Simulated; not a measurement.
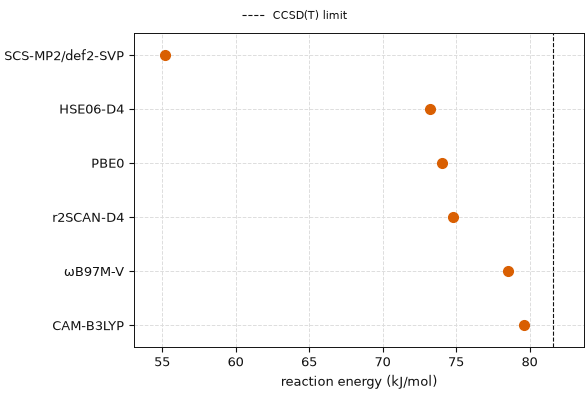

Electronic reaction energy of CH₅InO₂ ([CH3][In]([OH])[OH]) + CH₃FOSi (F[SiH]1CO1) → InH₂O₂F ([OH][In]([OH])[F]) + C₂H₆OSi (C[SiH]1CO1) (SMILES in brackets) at several levels (functionals in def2-TZVPP unless a basis is named), isolated molecules at PBE0-D4 triple-zeta geometries, minima by their frequencies, no zero-point or thermal terms. The line is frozen-core CCSD(T) at the basis limit (MP2 extrapolated from triple and quadruple zeta, plus CCSD(T) less MP2 in a smaller set). No dispersion term is added to PBE0 and CAM-B3LYP. The distance of SCS-MP2/def2-SVP to the limit includes basis error. Core potentials past Kr.

Q: Which level comes closest to the line (CCSD(T) limit), and which misses most?

A: Closest CAM-B3LYP (79.6 kJ/mol), against 81.6 kJ/mol; farthest SCS-MP2/def2-SVP (55.2 kJ/mol).

Q: Give the values.

A:
```tsv
level	kJ/mol	less CCSD(T) limit
SCS-MP2/def2-SVP	55.2	−26.4
HSE06-D4	73.3	−8.4
PBE0	74.1	−7.5
r2SCAN-D4	74.8	−6.8
ωB97M-V	78.6	−3.0
CAM-B3LYP	79.6	−2.0
CCSD(T) limit	81.6	0.0
```

Caveats: outer-core shells are correlated without core-valence functions, which makes the correlated values less sure; spin-orbit coupling is left out, and with In it can shift these values.
